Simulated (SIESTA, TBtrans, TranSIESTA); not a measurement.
# Transport through 4 layers of Rh in Fe(100), on the host's in-plane sites, part 2 of 4

How much does the conductance of 4 layers of Rh in Fe(100), on the host's in-plane sites change when one lead's moments are turned? The current runs along the third cell vector; the first and last atoms are layers of the leads.

SIESTA 5.4.2, TranSIESTA 5.4.2 and TBtrans 5.4.2; PBE, numerical atomic orbitals (SZP), PseudoDojo norm-conserving files converted to PSML; Green functions with half-infinite leads (the session's first sound run).

So far. Step 2 (One principal layer of the lead): SIESTA lists orbital radii in bohr. The longest on the lead's atoms, 6.58 bohr, is 3.48 Å, so two such orbitals overlap up to 6.96 Å; the nearest atoms of layers two apart are 10.11 Å apart. The projectors of the pseudopotentials let the Hamiltonian reach a little farther than the overlap.

### 3. Self-consistent junction, 0 V, case parallel

This step: PBE, numerical atomic orbitals (SZP), PseudoDojo norm-conserving files converted to PSML; open system by non-equilibrium Green functions (TranSIESTA 5.4.2).

The scattering region is made self-consistent with the leads attached; the density comes from a contour in the complex plane, and the charge is free to flow in or out.

Input file DEV.fdf:

```
SystemLabel DEV
NumberOfAtoms 20
NumberOfSpecies 2
%block ChemicalSpeciesLabel
  1 26 Fe
  2 45 Rh
%endblock ChemicalSpeciesLabel
LatticeConstant 1.0 Ang
%block LatticeVectors
  2.830000 0.000000 0.000000
  0.000000 2.830000 0.000000
  0.000000 0.000000 29.654932
%endblock LatticeVectors
AtomicCoordinatesFormat Ang
%block AtomicCoordinatesAndAtomicSpecies
  0.000000 0.000000 0.707500 1
  1.415000 1.415000 2.122500 1
  0.000000 0.000000 3.537500 1
  1.415000 1.415000 4.952500 1
  0.000000 0.000000 6.367500 1
  1.415000 1.415000 7.782500 1
  0.000000 0.000000 9.197500 1
  1.415000 1.415000 10.612500 1
  0.000000 0.000000 12.196866 2
  1.415000 1.415000 13.950599 2
  0.000000 0.000000 15.704332 2
  1.415000 1.415000 17.458065 2
  0.000000 0.000000 19.042432 1
  1.415000 1.415000 20.457432 1
  0.000000 0.000000 21.872432 1
  1.415000 1.415000 23.287432 1
  0.000000 0.000000 24.702432 1
  1.415000 1.415000 26.117432 1
  0.000000 0.000000 27.532432 1
  1.415000 1.415000 28.947432 1
%endblock AtomicCoordinatesAndAtomicSpecies
%block DM.InitSpin
  1 2.50
  2 2.50
  3 2.50
  4 2.50
  5 2.50
  6 2.50
  7 2.50
  8 2.50
  13 2.50
  14 2.50
  15 2.50
  16 2.50
  17 2.50
  18 2.50
  19 2.50
  20 2.50
%endblock DM.InitSpin
XC.Functional GGA
XC.Authors PBE
PAO.BasisSize SZP
PAO.EnergyShift 0.01 Ry
PAO.SplitNorm 0.15
Mesh.Cutoff 300 Ry
ElectronicTemperature 300 K
Spin polarized
MaxSCFIterations 200
SCF.MustConverge true
SCF.DM.Tolerance 0.002
SCF.H.Tolerance 0.03 eV
TS.SCF.DM.Tolerance 0.0001
TS.SCF.H.Tolerance 2.205e-04 Ry
SCF.Mixer.Method Pulay
SCF.Mixer.Weight 0.05
SCF.Mixer.History 10
WriteMullikenPop 1
%block kgrid.MonkhorstPack
  10 0 0 0.0
  0 10 0 0.0
  0 0 2 0.0
%endblock kgrid.MonkhorstPack
%block TS.Elecs
  Left
  Right
%endblock TS.Elecs
%block TS.Elec.Left
  HS ELEC.TSHS
  DM-init bulk
  chemical-potential Left
  semi-inf-direction -A3
  electrode-position 1
  bulk true
  Eta 0.0001 eV
  Out-of-core true
  tbt.Out-of-core false
%endblock TS.Elec.Left
%block TS.Elec.Right
  HS ELEC.TSHS
  DM-init bulk
  chemical-potential Right
  semi-inf-direction +A3
  electrode-position end -1
  bulk true
  Eta 0.0001 eV
  Out-of-core true
  tbt.Out-of-core false
%endblock TS.Elec.Right
%block TS.ChemPots
  Left
  Right
%endblock TS.ChemPots
%block TS.ChemPot.Left
  mu V/2
  contour.eq
    begin
      C-Left
      T-Left
    end
%endblock TS.ChemPot.Left
%block TS.Contour.C-Left
  part circle
  from -110.0 eV + V/2 to -10 kT + V/2
  points 40
  method g-legendre
%endblock TS.Contour.C-Left
%block TS.Contour.T-Left
  part tail
  from prev to inf
  points 10
  method g-fermi
%endblock TS.Contour.T-Left
%block TS.ChemPot.Right
  mu -V/2
  contour.eq
    begin
      C-Right
      T-Right
    end
%endblock TS.ChemPot.Right
%block TS.Contour.C-Right
  part circle
  from -110.0 eV - V/2 to -10 kT - V/2
  points 40
  method g-legendre
%endblock TS.Contour.C-Right
%block TS.Contour.T-Right
  part tail
  from prev to inf
  points 10
  method g-fermi
%endblock TS.Contour.T-Right
TS.Elecs.Neglect.Principal true
TS.Contours.Eq.Pole 2.5 eV
%block TS.Contours.nEq
  neq
%endblock TS.Contours.nEq
%block TS.Contour.nEq.neq
  part line
  from -|V|/2 - 5 kT to |V|/2 + 5 kT
  delta 0.02 eV
  method mid-rule
%endblock TS.Contour.nEq.neq
Diag.ParallelOverK true
SaveElectrostaticPotential true
DM.UseSaveDM true
SolutionMethod transiesta
TS.Voltage 0 eV
TS.SCF.dQ.Converge false
TS.Contours.nEq.Eta 0.005 eV
```

The run is started by

```console
$ OMP_NUM_THREADS=1 mpirun -n 4 siesta DEV.fdf > parallel.scf0.out
```

What it wrote:

```text
[set-up: chosen lines alone; mixer, timer, moment and ruler lines and repeats of a warning are left out throughout]
                           *  WELCOME TO SIESTA  *
reinit: Reading from file DEV.fdf
reinit: System Label: DEV
Semicore shell(s) with  8 electrons included in the valence for Fe
Semicore shell(s) with  8 electrons included in the valence for Rh
# WARNING: This information might be incomplete!
siesta: System type = bulk
initatomlists: Number of atoms, orbitals, and projectors:     20   260   360
redata: Spin configuration                          = collinear
redata: Mesh Cutoff                                 =   300.0000 Ry
redata: Max. number of SCF Iter                     =      200
Total number of electrons:   324.000000
siesta: k-grid: Number of k-points = 116
Electrode: Left has very few k-points in the semi-infinite direction, at least 20 is recommended.
ts: Voltage                                         =    0.0000 Volts
ts: Electronic temperature                          =  300.000000 K
ts: Solution method                                 =    BTD
ts:           >> Electrodes <<
ts: >> Left
ts:   Semi-infinite direction for electrode         = negative wrt. E3
ts:   Chemical shift                                =    0.000000 eV
ts:   Electronic temperature                        =  300.000000 K
ts:   Bulk H, S in electrode region                 =    T
ts: >> Right
ts:   Semi-infinite direction for electrode         = positive wrt. E3
ts:   Chemical shift                                =    0.000000 eV
ts:   Electronic temperature                        =  300.000000 K
ts:   Bulk H, S in electrode region                 =    T
ts:            >> Residual contour <<
ts:    Number of poles                              =   16
ts:          >> Equilibrium contour <<
 Left principal cell is perfect!
 Right principal cell is perfect!
Attempting to read DM, EDM from TSDE file... Failed...
Attempting to read DM from file... Failed...
transiesta: Initialization run using siesta
InitMesh: MESH = 30 x 30 x 320 = 288000
InitMesh: Mesh cutoff (required, used) =   300.000   310.579 Ry
[...]
iscf     Eharris(eV)        E_KS(eV)     FreeEng(eV)     dDmax    Ef(eV) dHmax(eV)
   scf:    1   -65040.067456   -66575.669769   -66575.703675  0.910258 -1.701210429.291585
   scf:    2   132106.031772    -4615.345173    -4615.389387  1.600940 -7.118772**********
   scf:    3   -73275.207707   -63895.132757   -63895.186391  1.549944 -1.462783618.134936
   scf:    4   -67862.929268   -67147.900289   -67147.944147  0.573826 -2.500795127.741706
   scf:    5   -67309.788956   -67263.492803   -67263.541979  0.155251 -2.487140 78.536515
   scf:    6   -67293.263837   -67279.963314   -67280.012330  0.025437 -2.492843 50.550441
   scf:    7   -67275.937426   -67295.024271   -67295.071937  0.055052 -3.078484 45.060189
   scf:    8   -67293.584303   -67295.256627   -67295.304339  0.011055 -3.130800 46.959325
   scf:    9   -67304.039119   -67306.485699   -67306.533813  0.063519 -4.389648 12.454370
   scf:   10   -67306.921412   -67306.745885   -67306.793917  0.005701 -4.395573 11.416266
   scf:   11   -67306.447267   -67306.861141   -67306.909630  0.014355 -4.394918 12.934384
   scf:   12   -67306.160711   -67306.547024   -67306.595893  0.003225 -4.394865 15.803712
[... 49 further cycles ...]
ts-scf:   28   -83923.550019   -83923.547122   -83923.547122  0.000056 -4.344910  0.048035
ts-q:         D        E1        C1        E2        C2         dQ    Qup-Qdn
ts-q:   131.617    95.568     0.406    95.568     0.406 -0.363E-02  0.374E+02
ts-scf:   29   -83923.511995   -83923.529812   -83923.529812  0.000468 -4.344910  0.067205
ts-q:   131.615    95.568     0.409    95.568     0.409  0.745E-03  0.374E+02
ts-scf:   30   -83923.675841   -83923.601837   -83923.601837  0.000436 -4.344910  0.030824
ts-q:   131.616    95.568     0.408    95.568     0.408 -0.624E-03  0.374E+02
ts-scf:   31   -83923.550033   -83923.576270   -83923.576270  0.000246 -4.344910  0.004252
ts-q:   131.618    95.568     0.406    95.568     0.406 -0.132E-02  0.374E+02
ts-scf:   32   -83923.552515   -83923.564561   -83923.564561  0.000414 -4.344910  0.018462
ts-q:   131.618    95.568     0.406    95.568     0.406 -0.164E-02  0.374E+02
ts-scf:   33   -83923.555732   -83923.560224   -83923.560224  0.000034 -4.344910  0.024867
ts-q:   131.619    95.568     0.407    95.568     0.407  0.847E-03  0.374E+02
ts-scf:   34   -83923.641712   -83923.600399   -83923.600399  0.000193 -4.344910  0.033330
ts-q:   131.620    95.568     0.406    95.568     0.406 -0.880E-03  0.374E+02
ts-scf:   35   -83923.540404   -83923.570825   -83923.570825  0.000383 -4.344910  0.009277
ts-q:   131.623    95.568     0.404    95.568     0.404 -0.793E-03  0.374E+02
ts-scf:   36   -83923.597330   -83923.584044   -83923.584044  0.000648 -4.344910  0.003818
ts-q:   131.623    95.568     0.405    95.568     0.405 -0.641E-03  0.374E+02
ts-scf:   37   -83923.590364   -83923.587166   -83923.587166  0.000175 -4.344910  0.001568
ts-q:   131.624    95.568     0.404    95.568     0.404 -0.896E-03  0.374E+02
ts-scf:   38   -83923.571358   -83923.579323   -83923.579323  0.000203 -4.344910  0.005754
ts-q:   131.623    95.568     0.404    95.568     0.404 -0.684E-03  0.374E+02
ts-scf:   39   -83923.585201   -83923.582211   -83923.582211  0.000096 -4.344910  0.001804
SCF Convergence by DM+H criterion
max |DM_out - DM_in|         :     0.0000958305
max |H_out - H_in|      (eV) :     0.0018041316
     Q(TS) - Q(dev)          :    -0.0006841981
SCF cycle converged after 39 iterations
[...]
siesta: E_KS(eV) =           -67308.9726
[...]
Max    0.990091    constrained
[...]
Max    0.990091    constrained
[...]
transiesta: Charge distribution, target =    324.00000
Total charge                  [Q]  :    180.69566    143.30366    323.99932
Device                        [D]  :     71.44179     60.18155
Left                          [E1] :    54.21633     41.35127
Left                 / device [C1] :     0.30294      0.10124
Right                         [E2] :    54.21633     41.35127
Right                / device [C2] :     0.30294      0.10125
Other                         [O]  :      0.21532      0.21708
Excess charge                [dQ]  : -6.84198E-04
[...]
siesta: Final energy (eV):
siesta:  Band Struct. =  -11404.615587
siesta:       Kinetic =   29488.577754
siesta:       Hartree =   17473.422905
siesta:         Edftu =       0.000000
siesta:       Eso     =       0.000000
siesta:    Ext. field =       0.000000
siesta:         Exch. =   -9281.747210
siesta:         Corr. =    -543.347873
siesta:     Bulk bias =       0.000000
siesta:   Exch.-corr. =   -9825.095083
siesta:  Ion-electron =  -66329.472854
siesta:       Ion-ion =  -38116.405317
siesta:       Ekinion =       0.000000
siesta: D3 dispersion =       0.000000
siesta:         Total =  -67308.972595
ts:         E-dN  =       0.000000
ts:     Band Stru =   -4458.777589
ts:       Kinetic =   10554.675332
ts:      Ion-elec =  -64010.180048
ts:         Total =  -83923.582211
siesta:         Fermi =      -4.344910
siesta: Atomic forces (eV/Ang):
siesta:      1    0.000000    0.000000   -0.013556
siesta:      2    0.000000    0.000000   -0.013038
siesta:      3   -0.000000   -0.000000    0.022091
siesta:      4   -0.000000    0.000000    0.023250
siesta:      5    0.000000    0.000000   -0.122513
siesta:      6   -0.000000    0.000000    0.115288
siesta:      7    0.000000    0.000000   -0.236885
siesta:      8    0.000000    0.000000   -0.059956
siesta:      9   -0.000000   -0.000000   -0.990091
siesta:     10    0.000000   -0.000000    0.419612
siesta:     11    0.000000   -0.000000   -0.419531
siesta:     12   -0.000000   -0.000000    0.990027
siesta:     13    0.000000    0.000000    0.060054
siesta:     14    0.000000    0.000000    0.237004
siesta:     15   -0.000000   -0.000000   -0.115344
siesta:     16    0.000000    0.000000    0.122452
siesta:     17   -0.000000    0.000000   -0.023282
siesta:     18   -0.000000   -0.000000   -0.022121
siesta:     19    0.000000    0.000000    0.013006
siesta:     20   -0.000000   -0.000000    0.013525
siesta: ----------------------------------------
siesta:    Tot   -0.000000   -0.000000   -0.000011
[...]
WARNING: BASIS_ENTHALPY and BASIS_HARRIS_ENTHALPY files are deprecated. They will be removed in future releases.
[...]
Mulliken Atomic Populations:
Atom #   charge [q] valence [e]      Sz [e]  Species
     1     0.000000   16.000000    2.143884  Fe
     2     0.000000   16.000000    2.143884  Fe
     3    -0.000017   16.000017    2.143852  Fe
     4    -0.000323   16.000323    2.143158  Fe
     5    -0.001042   16.001042    2.167612  Fe
     6     0.015488   15.984512    2.222640  Fe
     7    -0.057905   16.057905    2.543540  Fe
     8     0.285039   15.714961    2.899322  Fe
     9    -0.270143   17.270143    0.387880  Rh
    10     0.029247   16.970753   -0.099775  Rh
    11     0.029257   16.970743   -0.099776  Rh
    12    -0.270146   17.270146    0.387879  Rh
    13     0.285041   15.714959    2.899325  Fe
    14    -0.057916   16.057916    2.543540  Fe
    15     0.015485   15.984515    2.222639  Fe
    16    -0.001043   16.001043    2.167613  Fe
    17    -0.000323   16.000323    2.143158  Fe
    18    -0.000017   16.000017    2.143852  Fe
    19    -0.000000   16.000000    2.143884  Fe
    20    -0.000000   16.000000    2.143884  Fe
-------------------------------------------
 Total     0.000684               37.391996
[...]
Job completed
Job completed
```

It took 9.6 min on 4 MPI ranks of Arm Neoverse V1, shared host; peak memory 0.96 GiB.

This step gave:

```yaml
orbitals: 260
excess_charge_of_the_open_region: -6.84e-4 e
```

Mulliken moment by atom:

```tsv
atom	Mulliken moment (μB)
Fe1	2.14
Fe2	2.14
Fe3	2.14
Fe4	2.14
Fe5	2.17
Fe6	2.22
Fe7	2.54
Fe8	2.90
Rh9	0.39
Rh10	-0.10
Rh11	-0.10
Rh12	0.39
Fe13	2.90
Fe14	2.54
Fe15	2.22
Fe16	2.17
Fe17	2.14
Fe18	2.14
Fe19	2.14
Fe20	2.14
```

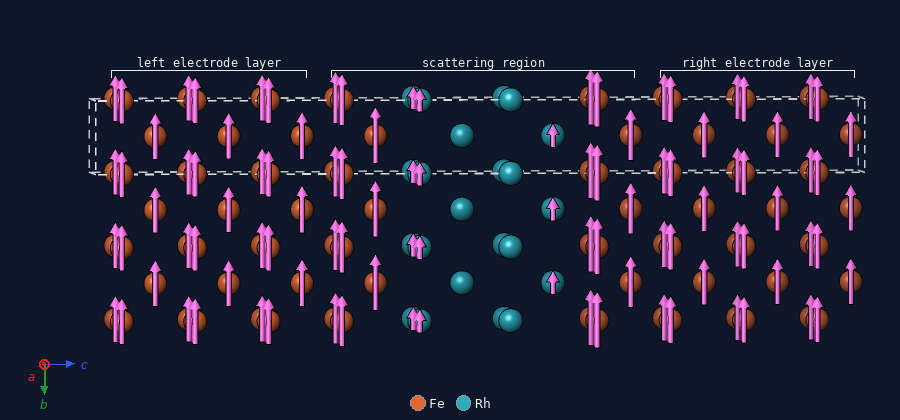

Mulliken moment as arrows, the longest 2.90 μB. Up and down stand for the sign. Arrows give size and sign along the axis of quantisation, drawn up and down the page. Each arrow also spans its atom, so small moments look longer than they are. 1×3×1 cells are drawn. Some periodic images of atoms are drawn too.

The open region is not held to a fixed charge; it ends 6.8e-4 electron under neutrality, which is small.

[end of part 2 of 4]

[Logs are printed without paths, hosts, clocks, repeated set-up lines and the standing remarks that a program may print on its own settings, such as how far it seeks lower states.]

[Hosts, paths, dates, database ids (printed as entryN), source tags and the programs' standing remarks are cut or masked in the printed files.]

[The hand estimate by Mott's formula is printed only where it lies within 25 % of the full integral.]
